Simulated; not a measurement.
# Geometry relaxation of Ho2O3 (part 1 of 2)

System: Ho2O3 (5 atoms in the cell).
Method: DFT PBE, scalar-relativistic, plane waves, PAW; 4f electrons in the core of a trivalent norm-conserving potential, no spin polarisation.

The structure was made by a generator, so it may or may not be a known phase.

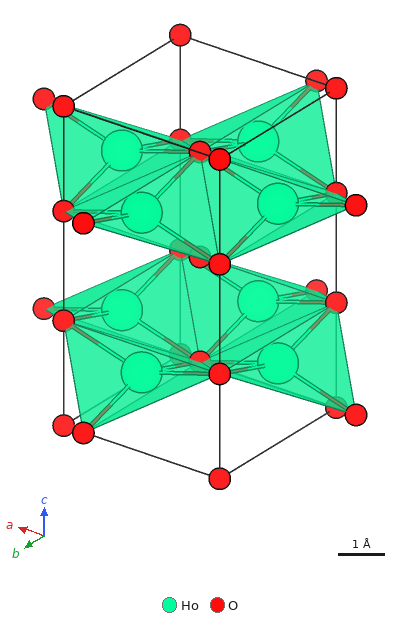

Figure 1. The structure as given in the input (polyhedral view of the cell 2 times as large as that of the calculation, set on its symmetry axes, seen at an oblique angle; polyhedra are completed across the faces of the cell). An atom can appear more than once, as a periodic image.

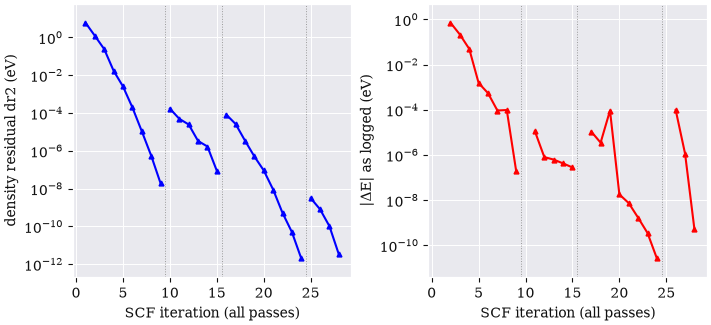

Figure 2. Convergence of the self-consistent field: density residual dr2 and size of the energy change against the SCF iteration. The dotted lines part the SCF passes of the relaxation: geometry steps, rejected trials and re-solves on a re-selected basis. The passes take 9, 6, 9 and 4 iterations.

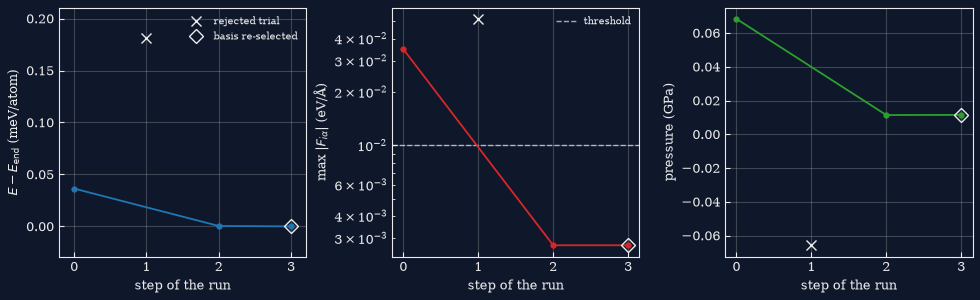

Figure 3. Progress of the relaxation, step by step (the first geometry is step 0 here and step 1 in the log). The atoms keep their places relative to the cell (all moves are under 0.005 Å). The space group stays I4/mmm (No. 139). The energy falls by next to nothing (0.0 meV per atom) in 2 geometry steps. Largest force component: 0.035 eV/Å at the start, 0.0027 eV/Å at the end. The pressure goes from 0.07 to 0.01 GPa. The line search rejected the trial step at point 1 (counted from 0) and went back. A last SCF at the same geometry on a re-selected plane-wave basis shifts the energy by next to nothing (0.0 meV per atom). (Atoms are counted from 1 in the order of the input.)

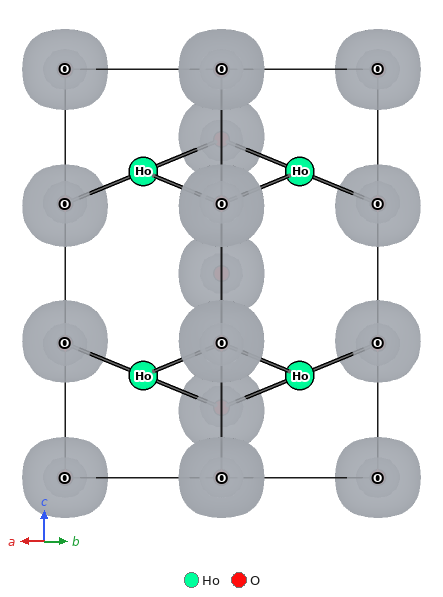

Figure 4. Isosurface of the electron localisation function at 0.75 (grey), seen along [110]. Only the valence region is drawn (cores and ρ < 0.01 e/Å³ removed). Sticks mark near contacts. The outline is the cell set on symmetry axes. Profiles from the grid: Ho–O (2.23 Å): the ELF peaks at about 0.80 in the valence shell of O, 0.6 Å from its nucleus, and drops to about 0.15 between the two atoms (a polar contact without a shared pair, in a metal). In a PAW calculation such maps are meaningful between the atoms, not at the nuclei.

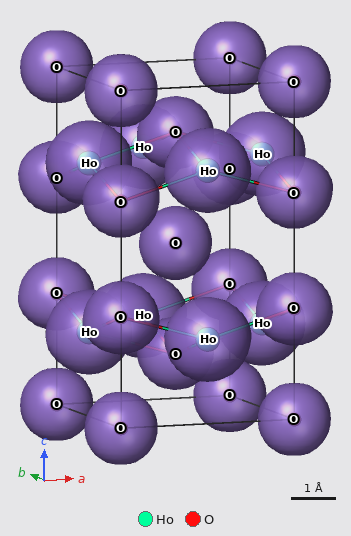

Figure 5. Isosurface of the valence charge density (pseudo) at 0.6 e/Å³ (purple), seen slightly off an axis. Sticks mark near contacts. The outline is the cell set on symmetry axes. At this value the density breaks into separate islands; it holds about 75 % of the electrons treated as valence (semicore included). It is pinched off along the Ho–O (2.23 Å) contacts. On the grid the lowest density along these lines, outside the cores, is 0.48 e/Å³ (Ho–O, 2.23 Å).

The input and output of the run follow.

**Input file**
```yaml
crystal:
  lattice:
    - [-2.1448941003, 2.1448941003, 3.9510903577]
    - [2.1448941003, -2.1448941003, 3.9510903577]
    - [2.1448941003, 2.1448941003, -3.9510903577]
  atoms:
    - { symbol: Ho, position: [0.75, 0.25, 0.5] }
    - { symbol: Ho, position: [0.25, 0.75, 0.5] }
    - { symbol: O, position: [0.0, 0.0, 0.0] }
    - { symbol: O, position: [0.328353579, 0.328353579, 0.0] }
    - { symbol: O, position: [0.671646421, 0.671646421, 0.0] }
basis:
  ecutwfc: 690
kpoints:
  mp_grid: { grid: [12, 12, 12] }
hamiltonian:
  xc: pbe
  pseudopotentials:
    kind: paw
    paw: { Ho: "pseudopotentials/pbe/nc/lanthanide_3plus/Ho.nc.paw" }
scf:
  occupations: { method: gaussian, width: 0.1 }
output:
  forces: true
  stress: true
  eigenvalues: true
  write_density: true
  write_potential: true
  elf: true
  volumetric_format: npy
relax:
  adjacent_minimum: "off"
  f_tol: 0.01
  max_steps: 80
  cell: { stress_tol: 0.05 }
```

Launch command:
```bash
dft run input.yaml --threads 1 --pin off --max-ram 2560MiB --backend cpu --events-out ev --progress --plain --runs-dir out
```

**Output**
```
Ho: read from a norm-conserving record beside PAW files; such a site has no one-centre terms, and under a hybrid no exact exchange with its core (scaled_semilocal), whatever hamiltonian.pseudopotentials.frozen_core_exchange says
Engine: dft, x86_64-unknown-linux-gnu
Pseudopotentials: kind: paw
Pseudopotential: Ho, nc, valence charge 11, recommended cutoff 680.284656 eV (normal), [file]
Pseudopotential: O, paw, valence charge 6, recommended cutoff 420 eV (normal), O.paw
Functional definition: PBE
  parameter kappa = 0.804
  parameter beta = 0.06672455060314922
  exchange = pbe_x(kappa = kappa, mu = beta*pi^2/3)
  correlation = pbe_c(beta = beta)
Crystal: 5 atoms, lattice volume = 72.709 Å³
Basis set: ecut = 690 eV, 2969 PW (Γ), exchange–correlation on 90×90×90 points (8 copies of the dense FFT grid, shifted against one another)
Bands: 25, of which v1, the nominal top of the filled ones, is band 20 counted from 1 (19 counted from 0)
Symmetry: 16 space group operations
Space group: I4/mmm (ITA 139), of the structure as read, at distance tolerance 4.2e-5 Å
k-points: 163 of 1728
Non-local potential: Ho, projectors of the file, l = 0: 2, l = 1: 2, l = 2: 2, l = 3: 1
Non-local potential: O, projectors of the file, l = 0: 2, l = 1: 2, l = 2: 1
PAW form: soft (Blöchl's): semilocal exchange-correlation on the pseudo side does not see the compensation charge
PAW one-centre angular grid: O, 110 points (default); XC on 64 Gauss nodes
Initial density: superposition of atomic densities (chi_scale 0.1, normalization cell, long waves kept (reshape's long-wave potential 0.00 eV rms))
Initial wavefunctions: pseudopotential atomic-orbital guess
Functional: x = pbe(κ = 0.804, μ = 0.2195149727645171), c = pbe(β = 0.06672455060314922)
SCF iter   1: F=—  HF=-4111.895112 eV  |F-HF|=—  |Δ(HF+E_count)|=         —  Δρ=8.15e-2  dr2=6.07e0  ethr=3.10e-3  ⟨swp⟩=5.9  Hψ=19126  notcnv=0
preconditioner: auto → Kerker (q_TF=auto, 2.470 Å⁻¹)  [metal: Δε(μ)=0.004 eV  Ē_g=10.132 eV  σ=0.100 eV  W_gap=0.02  n_scr=14 (ndim 8)  ℏωp=21.3 eV  f_vac=0.000  D(μ)=1.99/eV (n_scr^D=14)]
SCF iter   2: F=—  HF=-4111.173406 eV  |F-HF|=—  |Δ(HF+E_count)|=   7.22e-1  Δρ=3.27e-2  dr2=1.23e0  ethr=3.10e-3  ⟨swp⟩=3.0  Hψ=7201  notcnv=0  defer=115
SCF iter   3: F=—  HF=-4110.957863 eV  |F-HF|=—  |Δ(HF+E_count)|=   2.16e-1  Δρ=1.28e-2  dr2=2.41e-1  ethr=3.08e-3  ⟨swp⟩=3.3  Hψ=7282  notcnv=0  defer=119
SCF iter   4: F=—  HF=-4110.908073 eV  |F-HF|=—  |Δ(HF+E_count)|=   4.98e-2  Δρ=3.66e-3  dr2=1.73e-2  ethr=6.02e-4  ⟨swp⟩=2.7  Hψ=8234  notcnv=0  defer=137
SCF iter   5: F=—  HF=-4110.909609 eV  |F-HF|=—  |Δ(HF+E_count)|=   1.54e-3  Δρ=1.75e-3  dr2=2.55e-3  ethr=4.34e-5  ⟨swp⟩=2.0  Hψ=7183  notcnv=0  defer=138
SCF iter   6: F=—  HF=-4110.910157 eV  |F-HF|=—  |Δ(HF+E_count)|=   5.48e-4  Δρ=5.62e-4  dr2=1.99e-4  ethr=6.37e-6  ⟨swp⟩=2.0  Hψ=6333  notcnv=0  defer=138
SCF iter   7: F=—  HF=-4110.910250 eV  |F-HF|=—  |Δ(HF+E_count)|=   9.34e-5  Δρ=1.29e-4  dr2=1.10e-5  ethr=4.99e-7  ⟨swp⟩=2.0  Hψ=6650  notcnv=0  defer=138
SCF iter   8: F=—  HF=-4110.910349 eV  |F-HF|=—  |Δ(HF+E_count)|=   9.84e-5  Δρ=2.77e-5  dr2=5.65e-7  ethr=2.74e-8  ⟨swp⟩=2.0  Hψ=6708  notcnv=0  defer=138
SCF iter   9: F=-4110.910349 eV  HF=-4110.910349 eV  |F-HF|=1.15e-8  |Δ(HF+E_count)|=   1.97e-7  Δρ=5.08e-6  dr2=1.95e-8  ethr=2.50e-10  ⟨swp⟩=18.1  Hψ=39545  notcnv=0
SCF 1 converged in 9 iterations: F = -4110.910349 eV  dr2 = 1.95e-8
  greatest PAW one-centre occupation: 0.866 electrons in one spin orbital (limit 2), on the O atom at site 4 (counted from 0), in its partial waves of l = 0
relax step   1: F+E_penalty+E_count = -4110.91034908 eV  Δ(F+E_penalty+E_count) = +0.000e0 eV  max|allowed force component| = 3.486e-2 eV/Å  Δτ_max = 0.0000 Å  P = +0.068 GPa  Ω = 72.709 Å³  (9 SCF iters, dr2 threshold 1.00e-7 eV, accepted)
Crystal: 5 atoms, lattice volume = 72.849 Å³
Initial density: handed on by an earlier stage of this run
Initial wavefunctions: those handed on with the density
iter 1 solved again at ethr=5.87e-7 eV; its pass at ethr=3.10e-3 eV (dr2=2.35e-4 eV) is discarded
SCF iter   1: F=—  HF=-4110.909633 eV  |F-HF|=—  |Δ(HF+E_count)|=         —  Δρ=5.95e-4  dr2=1.71e-4  ethr=5.87e-7  ⟨swp⟩=3.9  Hψ=28092  notcnv=0
preconditioner: auto → Kerker (q_TF=auto, 2.469 Å⁻¹)  [metal: Δε(μ)=0.037 eV  Ē_g=16.088 eV  σ=0.100 eV  W_gap=0.21  n_scr=14 (ndim 8)  ℏωp=26.1 eV  f_vac=0.001  D(μ)=0.34/eV (n_scr^D=0)]
SCF iter   2: F=—  HF=-4110.909622 eV  |F-HF|=—  |Δ(HF+E_count)|=   1.12e-5  Δρ=3.45e-4  dr2=4.96e-5  ethr=4.28e-7  ⟨swp⟩=2.0  Hψ=4786  notcnv=0
SCF iter   3: F=—  HF=-4110.909623 eV  |F-HF|=—  |Δ(HF+E_count)|=   8.09e-7  Δρ=1.61e-4  dr2=2.48e-5  ethr=1.24e-7  ⟨swp⟩=2.0  Hψ=6029  notcnv=0
SCF iter   4: F=—  HF=-4110.909623 eV  |F-HF|=—  |Δ(HF+E_count)|=   6.28e-7  Δρ=5.62e-5  dr2=3.34e-6  ethr=6.19e-8  ⟨swp⟩=2.5  Hψ=6180  notcnv=0
SCF iter   5: F=—  HF=-4110.909624 eV  |F-HF|=—  |Δ(HF+E_count)|=   4.26e-7  Δρ=4.80e-5  dr2=1.69e-6  ethr=8.34e-9  ⟨swp⟩=2.0  Hψ=6578  notcnv=0
SCF iter   6: F=-4110.909623 eV  HF=-4110.909623 eV  |F-HF|=2.64e-9  |Δ(HF+E_count)|=   2.82e-7  Δρ=1.08e-5  dr2=8.78e-8  ethr=7.63e-10  ⟨swp⟩=10.4  Hψ=35966  notcnv=0
SCF 2 converged in 6 iterations: F = -4110.909623 eV  dr2 = 8.78e-8
relax step   2: F+E_penalty+E_count = -4110.90962349 eV  Δ(F+E_penalty+E_count) = +7.256e-4 eV  max|allowed force component| = 5.168e-2 eV/Å  Δτ_max = 0.0059 Å  P = -0.066 GPa  Ω = 72.849 Å³  energy of the carried Pulay correction = -8.851e-6 eV  (6 SCF iters, dr2 threshold 3.05e-7 eV, rejected (line search))
Crystal: 5 atoms, lattice volume = 72.744 Å³
iter 1 solved again at ethr=2.84e-7 eV; its pass at ethr=3.10e-3 eV (dr2=1.14e-4 eV) is discarded
```

Time and hardware: the PBE cell relaxation behind this (5 atoms in its input) took 6.1 min of wall time on one thread of AMD EPYC (Zen 3), with a peak memory of 0.74 GiB. The host was shared, and the program was a development build.
